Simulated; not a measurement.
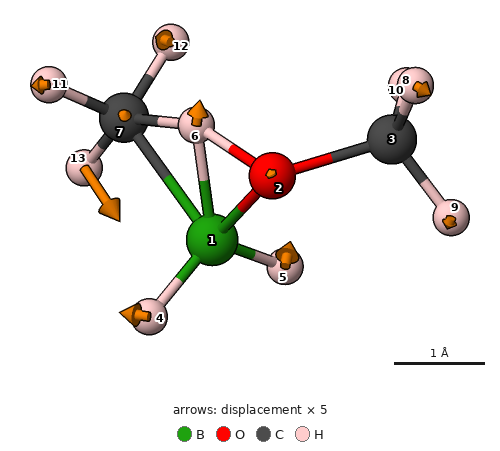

This is a constrained relaxation of C2H9BO. The starting structure is drawn; orange arrows show the displacements, 5 times their true length. The two geometries are superimposed by the best rigid fit.

Style: ball-and-stick. Shown at a tilt.

The reaction that was planned forms B1–C7, O2–H6 and breaks B1–O2, H6–C7 (atoms numbered from 1 in input order).

All numbers below come from an electronic-structure code, RKS PBE0-D4/def2-SVP. (held fixed: the distance between atoms 1 (B) and 7 (C), the distance between atoms 2 (O) and 6 (H), the distance between atoms 1 (B) and 2 (O), the distance between atoms 6 (H) and 7 (C), counting from 1; force threshold 0.04 eV/Å; at most 150 steps)

Describe the change and its energy.

Answer. The energy falls by 9.57 kJ/mol in 3 geometry steps. The largest force component left free by the constraints goes from 0.66 to 0.024 eV/Å. The largest move after the best rigid fit is that of H13, 0.16 Å. Largest moves by element: H 0.16 Å, C 0.03 Å, O 0.02 Å, B 0.01 Å. Near-neighbour distances that change, for instance: B1–H6 1.373 → 1.424 Å, B1–H4 1.177 → 1.209 Å, C3–H10 1.096 → 1.106 Å, C3–H8 1.093 → 1.101 Å. Among the angles between lasting bonds that change: B1–C7–H13 95.3° → 86.3°, H6–C7–H13 144.6° → 137.8°, H4–B1–C7 110.1° → 106.9°. The run took 4.9 s on 4 threads of Arm Neoverse V2, on a shared host.
